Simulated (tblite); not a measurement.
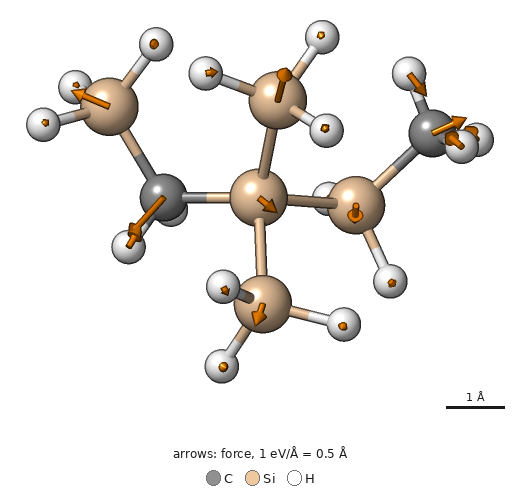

Starting geometry of C$_{2}$H$_{16}$Si$_{5}$ with the computed forces as orange arrows. Style: ball-and-stick. Shown at a tilt.

Level of theory: GFN2-xTB geometry optimisation, gas phase in tblite. 

**What follows when this structure is relaxed?**

It isn't relaxed: the largest force vector, on a C atom, is 2.16 eV/Å. The final displacements have little in common with the starting forces (cosine between the two patterns 0.14). After 216 geometry steps the energy has fallen by 0.973 eV. An H atom moves most after the best rigid fit: 2.44 Å. Largest moves by element: H 2.44 Å, Si 0.68 Å, C 0.38 Å. Among the contacts that change: Si–Si 2.212 → 2.342 Å, Si–Si 2.241 → 2.346 Å, C–Si 1.841 → 1.933 Å, C–Si 1.853 → 1.896 Å. Among the angles between lasting bonds that change: H–Si–H 113.2° → 106.0°, Si–Si–H 106.7° → 113.1°, Si–Si–C 114.4° → 108.0°. Among other motions, groups turn about C–Si by about 45°, C–Si by about 45°, Si–Si by about 25°. The run took 5.1 s on 1 thread of Arm Neoverse N1 (shared host).
